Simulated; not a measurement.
## Geometry relaxation of AcO

The run: geometry relaxation of AcO (4 atoms in the cell). Method and program: DFT PBEsol, scalar-relativistic, plane waves, PAW, no spin polarisation.

The structure was built on a prototype by a generator; it need not be a known phase.

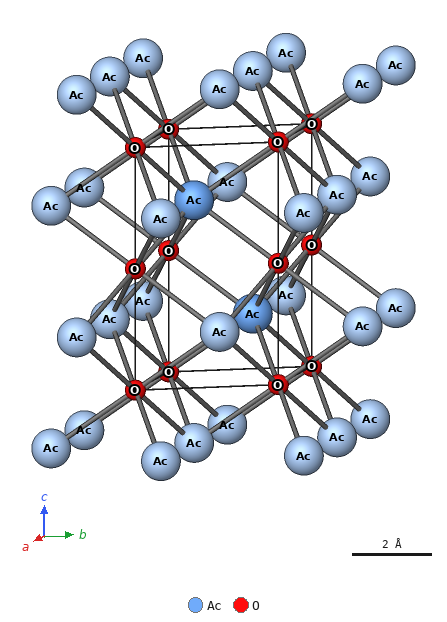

Figure 1. The input geometry (ball-and-stick view of the cell of the calculation, seen slightly off an axis; neighbours outside the cell are drawn fainter).

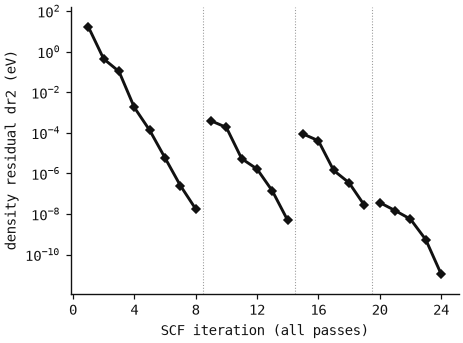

Figure 2. Convergence of the self-consistent field: density residual dr2 against the SCF iteration. The dotted lines part the SCF passes of the relaxation: geometry steps, rejected trials and re-solves on a re-selected basis. The passes take 8, 6, 5 and 5 iterations.

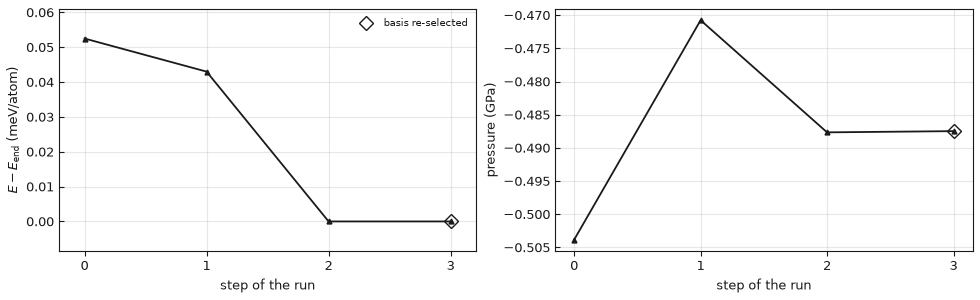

Figure 3. Progress of the relaxation, step by step (the first geometry is step 0 here and step 1 in the log). The atoms keep their places relative to the cell (all moves are under 0.005 Å). The space group stays P6_3/mmc (No. 194). After 2 geometry steps the energy has fallen by 0.1 meV per atom. All forces vanish by symmetry, so only the cell relaxes. The pressure goes from −0.50 to −0.49 GPa. A last SCF at the same geometry on a re-selected plane-wave basis shifts the energy by next to nothing (0.0 meV per atom). (Atoms are counted from 1 in the order of the input.)

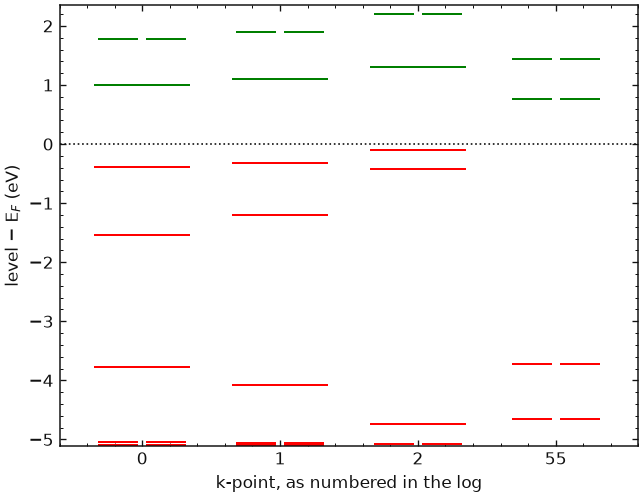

Figure 4. Kohn–Sham levels near the Fermi level (dotted) at the few k-points that the log prints; levels within 0.02 eV of each other stand side by side. The system is metallic on the full mesh.

These pictures come from the run below.

### Input
```yaml
crystal:
  lattice:
    - [3.790220193, 0.0, 0.0]
    - [-1.8951100965, 3.2824269731, 0.0]
    - [0.0, 0.0, 6.1954545404]
  atoms:
    - { symbol: Ac, position: [0.3333333333, 0.6666666667, 0.25] }
    - { symbol: Ac, position: [0.6666666667, 0.3333333333, 0.75] }
    - { symbol: O, position: [0.0, 0.0, 0.0] }
    - { symbol: O, position: [0.0, 0.0, 0.5] }
basis:
  ecutwfc: 600
  ecutrho_ratio: 5
kpoints:
  mp_grid: { grid: [10, 10, 6] }
hamiltonian:
  xc: pbesol
scf:
  occupations: { method: gaussian, width: 0.05 }
output:
  forces: true
  stress: true
  eigenvalues: true
relax:
  f_tol: 0.01
  max_steps: 40
  cell: { stress_tol: 0.1, fix: [volume] }
```

Run as:
```bash
dft run input.yaml --threads 4 --pin off --max-ram 4096MiB --backend cpu --events-out ev --progress --plain --runs-dir out
```

### The program's output
```
Engine: dft, x86_64-unknown-linux-gnu
Pseudopotentials: kind: paw
Pseudopotential: Ac, paw, valence charge 21, recommended cutoff 590 eV (normal), Ac.paw
Pseudopotential: O, paw, valence charge 6, recommended cutoff 420 eV (normal), O.paw
Functional definition: PBEsol
  exchange = pbesol_x
  correlation = pbesol_c
Crystal: 4 atoms, lattice volume = 77.078 Å³
Basis set: ecut = 600 eV, 2563 PW (Γ), exchange–correlation on 72×72×120 points (8 copies of the dense FFT grid, shifted against one another)
Bands: 33, of which v1, the nominal top of the filled ones, is band 27 counted from 1 (26 counted from 0)
Symmetry: 24 space group operations
Space group: P63/mmc (ITA 194), of the structure as read, at distance tolerance 4.3e-5 Å
k-points: 56 of 600
Non-local potential: Ac, projectors of the file, l = 0: 3, l = 1: 3, l = 2: 3, l = 3: 3
Non-local potential: O, projectors of the file, l = 0: 2, l = 1: 2, l = 2: 1
PAW form: soft (Blöchl's): semilocal exchange-correlation on the pseudo side does not see the compensation charge
PAW frozen core: Ac, regenerated for the run's functional, and the local potential with it (the file was generated under x = pbe(κ = 0.804, μ = 0.2195149727645171), c = pbe(β = 0.06672455060314922))
PAW frozen core: O, regenerated for the run's functional, and the local potential with it (the file was generated under x = pbe(κ = 0.804, μ = 0.2195149727645171), c = pbe(β = 0.06672455060314922))
PAW one-centre angular grid: Ac, 590 points (default); XC on 64 Gauss nodes
PAW one-centre angular grid: O, 110 points (default); XC on 64 Gauss nodes
Initial density: superposition of atomic densities (chi_scale 0.1, normalization cell, long waves kept (reshape's long-wave potential 0.00 eV rms))
Initial wavefunctions: pseudopotential atomic-orbital guess
Functional: x = pbesol(κ = 0.804, μ = 0.12345679012345678), c = pbesol(β = 0.046)
SCF iter   1: F=—  HF=-32846.986930 eV  |F-HF|=—  |Δ(HF+E_count)|=         —  Δρ=1.45e-1  dr2=1.67e1  ethr=3.10e-3  ⟨swp⟩=12.3  Hψ=10835  notcnv=0  defer=3
preconditioner: auto → Resta (q_TF=auto, 2.571 Å⁻¹)  ε∞=4.6  [insulator: Δε(μ)=0.068 eV  Ē_g=12.186 eV  σ=0.050 eV  W_gap=0.58  n_scr=22 (ndim 8)  ℏωp=23.2 eV  f_vac=0.000  D(μ)=0.89/eV (n_scr^D=2)  ε∞_Penn≈4.6]
SCF iter   2: F=—  HF=-32843.888278 eV  |F-HF|=—  |Δ(HF+E_count)|=    3.10e0  Δρ=2.07e-2  dr2=4.39e-1  ethr=3.10e-3  ⟨swp⟩=4.5  Hψ=4371  notcnv=0  defer=82
preconditioner: auto → Kerker (q_TF=auto, 2.571 Å⁻¹)  [metal: Δε(μ)=0.013 eV  Ē_g=12.877 eV  σ=0.050 eV  W_gap=0.14  n_scr=22 (ndim 8)  ℏωp=23.2 eV  f_vac=0.000  D(μ)=3.32/eV (n_scr^D=34)]
SCF iter   3: F=—  HF=-32843.837045 eV  |F-HF|=—  |Δ(HF+E_count)|=   5.12e-2  Δρ=1.07e-2  dr2=1.05e-1  ethr=8.13e-4  ⟨swp⟩=3.6  Hψ=3074  notcnv=0  defer=78
SCF iter   4: F=—  HF=-32843.811709 eV  |F-HF|=—  |Δ(HF+E_count)|=   2.53e-2  Δρ=1.83e-3  dr2=1.77e-3  ethr=1.94e-4  ⟨swp⟩=3.9  Hψ=3341  notcnv=0  defer=78
SCF iter   5: F=—  HF=-32843.812488 eV  |F-HF|=—  |Δ(HF+E_count)|=   7.79e-4  Δρ=4.45e-4  dr2=1.33e-4  ethr=3.28e-6  ⟨swp⟩=1.8  Hψ=1982  notcnv=0  defer=78
SCF iter   6: F=—  HF=-32843.812486 eV  |F-HF|=—  |Δ(HF+E_count)|=   2.26e-6  Δρ=8.62e-5  dr2=5.81e-6  ethr=2.47e-7  ⟨swp⟩=2.1  Hψ=2655  notcnv=0  defer=78
SCF iter   7: F=—  HF=-32843.812471 eV  |F-HF|=—  |Δ(HF+E_count)|=   1.48e-5  Δρ=1.60e-5  dr2=2.51e-7  ethr=1.08e-8  ⟨swp⟩=2.3  Hψ=2710  notcnv=0  defer=78
SCF iter   8: F=-32843.812471 eV  HF=-32843.812471 eV  |F-HF|=2.77e-9  |Δ(HF+E_count)|=   2.28e-8  Δρ=4.45e-6  dr2=1.77e-8  ethr=1.85e-10  ⟨swp⟩=15.0  Hψ=11326  notcnv=0
SCF 1 converged in 8 iterations: F = -32843.812471 eV  dr2 = 1.77e-8
  greatest PAW one-centre occupation: 0.994 electrons in one spin orbital (limit 2), on the Ac atom at site 1 (counted from 0), in its partial waves of l = 2
relax step   1: F+E_penalty+E_count = -32843.81247117 eV  Δ(F+E_penalty+E_count) = +0.000e0 eV  max|allowed force component| = 5.551e-17 eV/Å  Δτ_max = 0.0000 Å  P = -0.504 GPa  Ω = 77.078 Å³  fix = [volume]  reactions: volume -0.504 GPa  (8 SCF iters, dr2 threshold 1.00e-7 eV, accepted)
Initial density: handed on by an earlier stage of this run
Initial wavefunctions: those handed on with the density
iter 1 solved again at ethr=7.13e-7 eV; its pass at ethr=3.10e-3 eV (dr2=3.85e-4 eV) is discarded
SCF iter   1: F=—  HF=-32843.812639 eV  |F-HF|=—  |Δ(HF+E_count)|=         —  Δρ=6.09e-4  dr2=3.89e-4  ethr=7.13e-7  ⟨swp⟩=2.8  Hψ=12011  notcnv=0
preconditioner: auto → Kerker (q_TF=auto, 2.571 Å⁻¹)  [metal: Δε(μ)=0.006 eV  Ē_g=12.999 eV  σ=0.050 eV  W_gap=0.07  n_scr=22 (ndim 8)  ℏωp=23.2 eV  f_vac=0.000  D(μ)=3.96/eV (n_scr^D=36)]
SCF iter   2: F=—  HF=-32843.812570 eV  |F-HF|=—  |Δ(HF+E_count)|=   6.91e-5  Δρ=3.92e-4  dr2=1.84e-4  ethr=7.13e-7  ⟨swp⟩=1.0  Hψ=1848  notcnv=0
SCF iter   3: F=—  HF=-32843.812513 eV  |F-HF|=—  |Δ(HF+E_count)|=   5.67e-5  Δρ=9.61e-5  dr2=5.29e-6  ethr=3.40e-7  ⟨swp⟩=2.0  Hψ=2591  notcnv=0
SCF iter   4: F=—  HF=-32843.812509 eV  |F-HF|=—  |Δ(HF+E_count)|=   4.23e-6  Δρ=5.19e-5  dr2=1.64e-6  ethr=9.79e-9  ⟨swp⟩=2.0  Hψ=2793  notcnv=0
SCF iter   5: F=—  HF=-32843.812509 eV  |F-HF|=—  |Δ(HF+E_count)|=   9.93e-8  Δρ=1.34e-5  dr2=1.36e-7  ethr=3.04e-9  ⟨swp⟩=2.0  Hψ=2190  notcnv=0
SCF iter   6: F=-32843.812509 eV  HF=-32843.812509 eV  |F-HF|=1.02e-9  |Δ(HF+E_count)|=  8.95e-10  Δρ=2.50e-6  dr2=4.83e-9  ethr=2.21e-10  ⟨swp⟩=7.1  Hψ=8233  notcnv=0
SCF 2 converged in 6 iterations: F = -32843.812509 eV  dr2 = 4.83e-9
relax step   2: F+E_penalty+E_count = -32843.81250871 eV  Δ(F+E_penalty+E_count) = -3.753e-5 eV  max|allowed force component| = 3.654e-16 eV/Å  Δτ_max = 0.0000 Å  P = -0.471 GPa  Ω = 77.078 Å³  energy of the carried Pulay correction = +2.139e-8 eV  fix = [volume]  reactions: volume -0.471 GPa  (6 SCF iters, dr2 threshold 1.19e-7 eV, accepted)
iter 1 solved again at ethr=1.07e-7 eV; its pass at ethr=3.10e-3 eV (dr2=5.76e-5 eV) is discarded
SCF iter   1: F=—  HF=-32843.812712 eV  |F-HF|=—  |Δ(HF+E_count)|=         —  Δρ=2.91e-4  dr2=8.77e-5  ethr=1.07e-7  ⟨swp⟩=3.0  Hψ=11794  notcnv=0
preconditioner: auto → Kerker (q_TF=auto, 2.571 Å⁻¹)  [metal: Δε(μ)=0.006 eV  Ē_g=12.995 eV  σ=0.050 eV  W_gap=0.07  n_scr=22 (ndim 8)  ℏωp=23.2 eV  f_vac=0.000  D(μ)=3.99/eV (n_scr^D=36)]
SCF iter   2: F=—  HF=-32843.812693 eV  |F-HF|=—  |Δ(HF+E_count)|=   1.88e-5  Δρ=1.86e-4  dr2=4.07e-5  ethr=1.07e-7  ⟨swp⟩=1.1  Hψ=1854  notcnv=0
SCF iter   3: F=—  HF=-32843.812681 eV  |F-HF|=—  |Δ(HF+E_count)|=   1.28e-5  Δρ=4.80e-5  dr2=1.39e-6  ethr=7.54e-8  ⟨swp⟩=2.0  Hψ=2581  notcnv=0
SCF iter   4: F=—  HF=-32843.812681 eV  |F-HF|=—  |Δ(HF+E_count)|=   1.40e-7  Δρ=2.39e-5  dr2=3.45e-7  ethr=2.58e-9  ⟨swp⟩=2.0  Hψ=2784  notcnv=0
SCF iter   5: F=-32843.812681 eV  HF=-32843.812681 eV  |F-HF|=3.22e-9  |Δ(HF+E_count)|=   8.28e-9  Δρ=6.29e-6  dr2=2.68e-8  ethr=1.84e-10  ⟨swp⟩=7.1  Hψ=8524  notcnv=0
SCF 3 converged in 5 iterations: F = -32843.812681 eV  dr2 = 2.68e-8
relax step   3: F+E_penalty+E_count = -32843.81268051 eV  Δ(F+E_penalty+E_count) = -1.718e-4 eV  max|allowed force component| = 2.544e-16 eV/Å  Δτ_max = 0.0000 Å  P = -0.488 GPa  Ω = 77.078 Å³  energy of the carried Pulay correction = +1.119e-8 eV  fix = [volume]  reactions: volume -0.488 GPa  (5 SCF iters, dr2 threshold 9.95e-8 eV, accepted)
Initial wavefunctions: pseudopotential atomic-orbital guess (no wavefunctions were taken with the density)
iter 1 solved again at ethr=4.36e-9 eV; its pass at ethr=3.10e-3 eV (dr2=2.36e-6 eV) is discarded
SCF iter   1: F=—  HF=-32843.812687 eV  |F-HF|=—  |Δ(HF+E_count)|=         —  Δρ=3.27e-5  dr2=3.64e-8  ethr=4.36e-9  ⟨swp⟩=6.0  Hψ=17382  notcnv=0
preconditioner: auto → Kerker (q_TF=auto, 2.571 Å⁻¹)  [metal: Δε(μ)=0.005 eV  Ē_g=12.995 eV  σ=0.050 eV  W_gap=0.06  n_scr=22 (ndim 8)  ℏωp=23.2 eV  f_vac=0.000  D(μ)=3.99/eV (n_scr^D=36)]
SCF iter   2: F=—  HF=-32843.812681 eV  |F-HF|=—  |Δ(HF+E_count)|=   5.90e-6  Δρ=1.66e-5  dr2=1.47e-8  ethr=6.75e-11  ⟨swp⟩=2.0  Hψ=2855  notcnv=0
SCF iter   3: F=—  HF=-32843.812681 eV  |F-HF|=—  |Δ(HF+E_count)|=   3.30e-7  Δρ=2.94e-6  dr2=5.60e-9  ethr=2.72e-11  ⟨swp⟩=2.0  Hψ=2181  notcnv=0
SCF iter   4: F=—  HF=-32843.812681 eV  |F-HF|=—  |Δ(HF+E_count)|=   5.78e-9  Δρ=2.35e-6  dr2=5.48e-10  ethr=1.04e-11  ⟨swp⟩=2.1  Hψ=2414  notcnv=0
SCF iter   5: F=-32843.812681 eV  HF=-32843.812681 eV  |F-HF|=7.28e-12  |Δ(HF+E_count)|=   6.44e-9  Δρ=1.47e-7  dr2=1.12e-11  ethr=1.00e-12  ⟨swp⟩=8.3  Hψ=9024  notcnv=0
SCF 4 converged in 5 iterations: F = -32843.812681 eV  dr2 = 1.12e-11
relax step   4: F+E_penalty+E_count = -32843.81268119 eV  Δ(F+E_penalty+E_count) = -6.782e-7 eV  max|allowed force component| = 2.868e-16 eV/Å  Δτ_max = 0.0000 Å  P = -0.487 GPa  Ω = 77.078 Å³  fix = [volume]  reactions: volume -0.487 GPa  stress off target by 1.24e-3 GPa on what of the cell is left free  SCF on the basis re-selected at this cell (its energy is not comparable with the rows above)  (5 SCF iters)
basis re-selected at this cell: Δ(F+E_penalty+E_count) = -6.782e-7 eV, ΔP = +0.000 GPa vs the last step (what re-selecting the basis moved, of the pressure what is left beyond the Pulay correction that the steps carried, after the strain that the cell walked since its last selection, with what the two solves' SCF thresholds leave and, on support functions, any second-order correction that the steps lacked; it is no measure of the basis error at this ecutwfc). This SCF's stress stands 1.24e-3 GPa from its target on what of the cell is left free (relax.cell.stress_tol is 1.00e-1 GPa) and its largest allowed force component is 2.87e-16 eV/Å (relax.f_tol is 1.00e-2 eV/Å): within both
SCF converged after 5 iterations
Free energy (F): -32843.812681 eV
Harris-Foulkes:  -32843.812681 eV  (|F-HF|=7.28e-12)
Internal energy: -32843.807693 eV  (E = F + TS)
E sigma→0 (E₀):  -32843.810187 eV
Entropy (-TS):   -0.004989 eV (-1.247 meV/atom)
Fermi energy:    17.142183 eV
--- Per-component energies (eV) ---
  E_band       = -1018.935785
  E_kinetic    = 1148.741801
  E_local      = -6278.077193  (includes V_loc(G=0)·N_el)
  E_nonlocal   = 1365.732492
  E_hartree    = 2164.940074
  E_xc         = -1377.137439
  E_vxc        = -639.908711  (∫ρ·V_xc dr)
  E_paw        = -23262.211775  (= ΣΔE_a)
  E_vpaw       = -945.306026  (= ΣTr[D̂ρ^β])
  E_aug_tail   = 0.001669  (compensation charges beyond the density's cutoff)
  E_ewald      = -6606.343515
  E_core_change = 0.546194  (= ΣΔE_core)
  E_smearing   = -0.004989  (= −TS)
  E_closure    = 0.000000  (closes the sum)
  Σ components = -32843.812681   (vs F -32843.812681, Δ=0.00e0)
--- Forces (eV/Å), atoms counted from 1 ---
  atom   1  Ac    -0.00000000     0.00000000     0.00000000
  atom   2  Ac     0.00000000    -0.00000000    -0.00000000
  atom   3  O      0.00000000     0.00000000    -0.00000000
  atom   4  O      0.00000000    -0.00000000     0.00000000
  max |Σ_I F_I| component: 7.40e-17 eV/Å
--- Stress (GPa, compression-positive) ---
       -0.488091       0.000000      -0.000000
        0.000000      -0.488091       0.000000
       -0.000000       0.000000      -0.486236
  P = ⅓ Tr σ = -0.4875 GPa (-4.875 kbar)
--- Band table (eV; the first three rows and the last of 56) ---
  k-point 0: bands = ["-57.1494", "-57.1494", "-57.1488", "-57.1488", "-57.1385", "-57.1382", "-57.1214", "-57.1214", "-57.1214", "-57.1214", "-18.3279", "-18.1192", "-2.8950", "-1.9390", "2.5987", "2.5987", "2.6576", "2.6722", "2.7613", "2.7613", "10.5897", "12.0509", "12.0509", "12.1059", "12.1059", "13.3718", "15.5960", "16.7459", "18.1353", "18.9186", "18.9186", "19.5499", "19.5499"]
  k-point 1: bands = ["-57.1494", "-57.1494", "-57.1489", "-57.1489", "-57.1385", "-57.1382", "-57.1214", "-57.1214", "-57.1214", "-57.1214", "-18.3143", "-18.1336", "-2.8305", "-2.0015", "2.6098", "2.6098", "2.6457", "2.6555", "2.7506", "2.7506", "10.7246", "12.0436", "12.0436", "12.0903", "12.0903", "13.0600", "15.9454", "16.8276", "18.2484", "19.0340", "19.0340", "19.6692", "19.6692"]
  k-point 2: bands = ["-57.1492", "-57.1492", "-57.1490", "-57.1490", "-57.1384", "-57.1382", "-57.1214", "-57.1214", "-57.1214", "-57.1214", "-18.2770", "-18.1727", "-2.6539", "-2.1740", "2.6211", "2.6236", "2.6399", "2.6399", "2.7212", "2.7212", "11.1112", "12.0314", "12.0314", "12.0574", "12.0574", "12.3993", "16.7186", "17.0346", "18.4465", "19.3437", "19.3437", "19.8619", "19.8619"]
  k-point 55: bands = ["-57.1493", "-57.1493", "-57.1492", "-57.1492", "-57.1379", "-57.1379", "-57.1210", "-57.1210", "-57.1208", "-57.1208", "-18.0699", "-18.0699", "-2.4891", "-2.4891", "0.9857", "0.9857", "2.3328", "2.3328", "2.5137", "2.5137", "11.1253", "11.1253", "12.4848", "12.4848", "13.4160", "13.4160", "17.9134", "17.9134", "18.5789", "18.5789", "20.7822", "20.7822", "21.2664"]
--- Relaxed structure (3 steps of the walk, 3 accepted, 1 SCFs on fresh bases) ---
  F+E_penalty+E_count = -32843.81268119 eV   max|allowed force component| = 2.868e-16 eV/Å   (the final SCF, on the basis selected at the relaxed cell)
  cell:  # Å, volume = 77.0784 Å³
    - [3.7852019240666137, -3.6591994596696776e-33, -9.112264279450858e-34]
    - [-1.8926009620333069, 3.278081024695423, 2.027714309979205e-33]
    - [-1.4894812498623476e-33, 2.9672802938434213e-33, 6.211892800235786]
  atoms:
    - { symbol: Ac, position: [0.33333333333333337, 0.6666666666666669, 0.25000000000000006] }
    - { symbol: Ac, position: [0.6666666666666667, 0.33333333333333337, 0.7500000000000002] }
    - { symbol: O, position: [3.4707878874461517e-34, 2.1513785949601006e-34, 8.236092143148846e-84] }
    - { symbol: O, position: [3.604371424440405e-34, 2.24916853109465e-34, 0.5000000000000001] }
```

### Trajectory as extended XYZ (Å, eV, eV/Å), 4 frames, from step=1 to step=4
```
4
Lattice="3.7902 0.0000 0.0000 -1.8951 3.2824 0.0000 0.0000 0.0000 6.1955" Properties=species:S:1:pos:R:3:forces:R:3 step=1 energy=-32843.81247 pressure_GPa=-0.50
Ac    0.0000    2.1883    1.5489    0.0000   0.0000   0.0000
Ac    1.8951    1.0941    4.6466    0.0000   0.0000   0.0000
O     0.0000    0.0000    0.0000    0.0000   0.0000   0.0000
O     0.0000    0.0000    3.0977    0.0000   0.0000   0.0000
4
Lattice="3.7806 0.0000 0.0000 -1.8903 3.2741 0.0000 0.0000 0.0000 6.2269" Properties=species:S:1:pos:R:3:forces:R:3 step=2 energy=-32843.81251 pressure_GPa=-0.47
Ac    0.0000    2.1828    1.5567    0.0000   0.0000   0.0000
Ac    1.8903    1.0914    4.6702    0.0000   0.0000   0.0000
O     0.0000    0.0000    0.0000    0.0000   0.0000   0.0000
O     0.0000    0.0000    3.1134    0.0000   0.0000   0.0000
4
Lattice="3.7852 0.0000 0.0000 -1.8926 3.2781 0.0000 0.0000 0.0000 6.2119" Properties=species:S:1:pos:R:3:forces:R:3 step=3 energy=-32843.81268 pressure_GPa=-0.49
Ac    0.0000    2.1854    1.5530    0.0000   0.0000   0.0000
Ac    1.8926    1.0927    4.6589    0.0000   0.0000   0.0000
O     0.0000    0.0000    0.0000    0.0000   0.0000   0.0000
O     0.0000    0.0000    3.1059    0.0000   0.0000   0.0000
4
Lattice="3.7852 0.0000 0.0000 -1.8926 3.2781 0.0000 0.0000 0.0000 6.2119" Properties=species:S:1:pos:R:3:forces:R:3 step=4 energy=-32843.81268 pressure_GPa=-0.49
Ac    0.0000    2.1854    1.5530    0.0000   0.0000   0.0000
Ac    1.8926    1.0927    4.6589    0.0000   0.0000   0.0000
O     0.0000    0.0000    0.0000    0.0000   0.0000   0.0000
O     0.0000    0.0000    3.1059    0.0000   0.0000   0.0000
```

### Summary

| quantity | value |
| --- | --- |
| outcome | converged |
| space group (tolerance 0.01 Å) | P6₃/mmc (194) |
| electrons treated | 54 |
| free energy | −32843.8127 eV |
| Fermi energy | 17.142 eV |
| gap on the k-point mesh | none (metallic) |
| pressure | −0.49 GPa |
| final volume | 77.08 Å³ |
| largest force (length of the vector) at the end | under 0.001 eV/Å |
| final cell | a = 3.785 Å, b = 3.785 Å, c = 6.212 Å, α = 90.00°, β = 90.00°, γ = 120.00° |
| hardware | 4 threads of Intel Xeon (Granite Rapids), 192 GiB of memory available, shared host |
| wall time | 9.5 s (CPU time 36 s) |
| peak memory | 0.75 GiB |

Spin–orbit coupling is left out, which matters for Ac.
